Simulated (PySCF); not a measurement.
**Run report: C₃H₁₁NSi, NMR shielding calculation**

- system: C₃H₁₁NSi
- method: GIAO KT2/6-31G* NMR shielding, non-relativistic, IEF-PCM tetrahydrofuran (PySCF 2.14.0)

The geometry comes from this level: GFN2-xTB. It belongs to a series of runs on one base structure; here: solvent tetrahydrofuran; KT2/6-31G*; conv 1e-11. Figures and captions count atoms from 1; the log counts them from 0 in places.

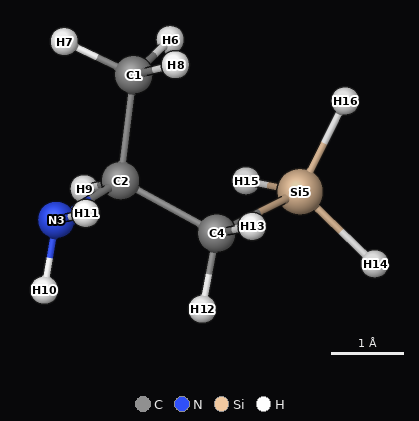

Figure 1. The structure as given in the input (ball-and-stick view, seen at a tilt; atoms are numbered from 1 in the order of the input). Bond lengths as drawn: C–C 1.52 to 1.54 Å, C–H 1.09 to 1.10 Å, C–N 1.46 Å, C–Si 1.90 Å, H–N 1.01 to 1.02 Å and H–Si 1.46 to 1.47 Å.

The input
```
{"job": {"kind": "nmr", "xc": "KT2", "basis": "6-31G*", "solvent": "tetrahydrofuran", "pop": true, "scf": {"conv": 1e-11}}, "charge": 0, "multiplicity": 1}
C     -1.448103     0.691738     0.479741
C     -0.587630    -0.382563    -0.176100
N     -1.332450    -1.634279    -0.155688
C      0.791899    -0.490222     0.491981
Si     1.868541     1.071966     0.379324
H     -1.017751     1.676937     0.323801
H     -2.446064     0.667931     0.049852
H     -1.528167     0.510336     1.549933
H     -0.447148    -0.126669    -1.233563
H     -0.802900    -2.374299    -0.604214
H     -1.508083    -1.917784     0.803467
H      1.331306    -1.320327     0.025677
H      0.650759    -0.767792     1.540457
H      3.251543     0.712874     0.704333
H      1.808532     1.603306    -0.983951
H      1.408117     2.087789     1.328506
```

The first line tells a small driver script what to run in PySCF; the rest is the geometry in Å.

Run on 1 CPU thread, shared host.

Run as:
```bash
OMP_NUM_THREADS=1 python <driver script> task.json out
```

The program's output
```
final grid: 115640 points
cycle   1  E = -470.5439007800  dE =  1.534e-01  |g| = 5.747e-01  |ddm| = 3.284e+00
cycle   2  E = -470.4389365694  dE =  1.050e-01  |g| = 8.504e-01  |ddm| = 1.558e+00
cycle   3  E = -470.6319153825  dE = -1.930e-01  |g| = 6.148e-02  |ddm| = 1.012e+00
cycle   4  E = -470.6328313113  dE = -9.159e-04  |g| = 2.620e-02  |ddm| = 9.847e-02
cycle   5  E = -470.6329995590  dE = -1.682e-04  |g| = 4.531e-03  |ddm| = 2.642e-02
cycle   6  E = -470.6330049551  dE = -5.396e-06  |g| = 1.055e-03  |ddm| = 6.122e-03
cycle   7  E = -470.6330052267  dE = -2.716e-07  |g| = 3.685e-04  |ddm| = 1.347e-03
cycle   8  E = -470.6330052590  dE = -3.229e-08  |g| = 9.284e-05  |ddm| = 4.225e-04
cycle   9  E = -470.6330052613  dE = -2.259e-09  |g| = 1.713e-05  |ddm| = 1.354e-04
cycle  10  E = -470.6330052614  dE = -1.006e-10  |g| = 3.216e-06  |ddm| = 3.039e-05
cycle  11  E = -470.6330052614  dE = -3.297e-12  |g| = 1.926e-06  |ddm| = 5.417e-06
converged SCF energy = -470.6330052614

GIAO shielding tensors (ppm)
atom      isotropic    diamagn.    paramagn.     s11        s22        s33       span
  0 C      171.111     250.874     -79.763    157.817    162.692    192.825     35.008
  1 C      145.626     240.366     -94.739    125.605    146.238    165.035     39.431
  2 N      203.773     318.098    -114.325    178.769    192.367    240.183     61.414
  3 C      170.479     248.580     -78.101    154.511    159.115    197.812     43.301
  4 Si     470.515     883.434    -412.919    449.839    455.479    506.226     56.387
  5 H       31.039      31.579      -0.540     26.227     30.936     35.955      9.728
  6 H       31.019      30.532       0.487     27.290     28.656     37.110      9.820
  7 H       31.623      31.764      -0.141     29.039     30.110     35.719      6.680
  8 H       29.073      31.095      -2.022     25.617     28.874     32.728      7.111
  9 H       31.296      30.700       0.596     25.295     28.725     39.869     14.574
 10 H       31.822      31.128       0.694     26.991     30.159     38.315     11.324
 11 H       31.243      31.355      -0.112     26.589     30.657     36.484      9.895
 12 H       31.571      31.635      -0.064     28.817     30.880     35.016      6.199
 13 H       28.433      29.697      -1.264     25.095     26.209     33.996      8.901
 14 H       28.504      30.647      -2.143     25.466     26.834     33.211      7.745
 15 H       28.519      30.543      -2.024     25.099     27.338     33.120      8.022
```

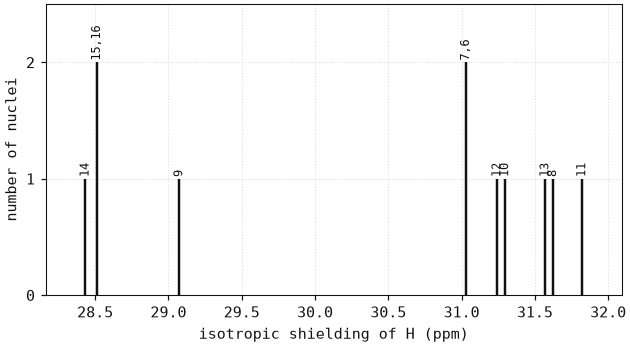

Figure 2. Isotropic shieldings of the hydrogen nuclei in this fixed geometry, labelled by atom number; shielding grows to the right, so chemical shift grows to the left. The least shielded is H14 (28.4 ppm), the most shielded H11 (31.8 ppm).

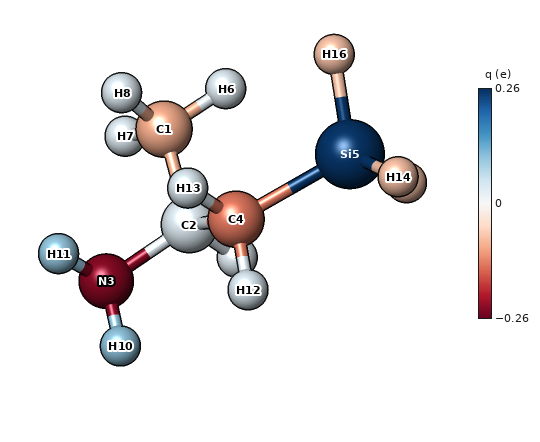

Figure 3. Hirshfeld charges, as the colour of each atom (ball-and-stick view, seen at a tilt; atoms are numbered from 1 in the order of the input). By element: C −0.14 to +0.03, N −0.24, Si +0.25 and H −0.08 to +0.11 e.

Summary

```json
{"quantity": "outcome", "value": "converged"}
{"quantity": "total energy", "value": "−470.633005 hartree"}
{"quantity": "HOMO", "value": "−5.08 eV"}
{"quantity": "LUMO", "value": "0.46 eV"}
{"quantity": "dipole moment", "value": "1.46 D"}
{"quantity": "isotropic shielding, C", "value": "145.6 to 171.1 ppm"}
{"quantity": "isotropic shielding, N", "value": "203.8 ppm"}
{"quantity": "isotropic shielding, Si", "value": "470.5 ppm"}
{"quantity": "isotropic shielding, H", "value": "28.4 to 31.8 ppm"}
{"quantity": "wall time", "value": "9.7 s"}
{"quantity": "peak memory", "value": "0.68 GiB"}
```

Remarks

Settings chosen away from the usual ones: solvent tetrahydrofuran; KT2/6-31G*; conv 1e-11.

Hardware: one thread of Arm Neoverse V1. The machine was shared with other jobs.
